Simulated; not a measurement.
# States layer by layer in Ir(110)-(1x2) missing row

The density of states of Ir(110)-(1x2) missing row, projected onto the atoms of each layer (PBE-D3(BJ), 8 × 22 k-points in the plane). Symbols along the top name the layers, the dashed line is the Fermi level. The brightest or darkest 1 % of values share one colour.

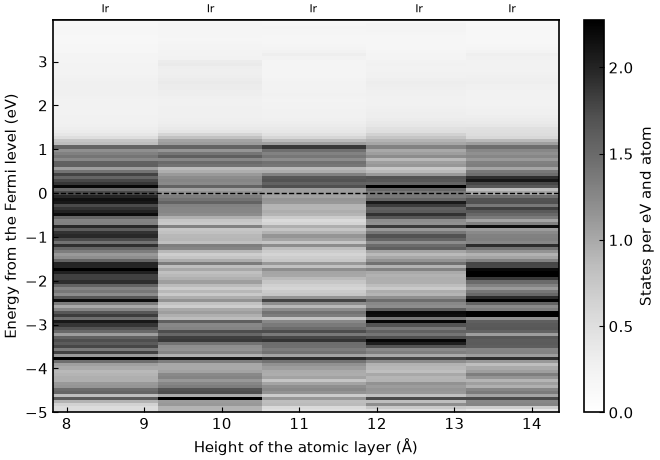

Within 1 eV of the Fermi level the lowest layer holds 1.69 states per eV and atom, the topmost 1.43 and the middle one 1.14. Rows are missing on the upper face alone. Spin–orbit coupling is left out.

Values given without a source come from calculations.

The run (SCF and DOS, PBE-D3(BJ), Ir, 9 atoms, k-mesh 8×22×1, cutoff 420 eV) took 58 s on 4 threads of Intel Xeon 6975P-C (Granite Rapids), shared host.
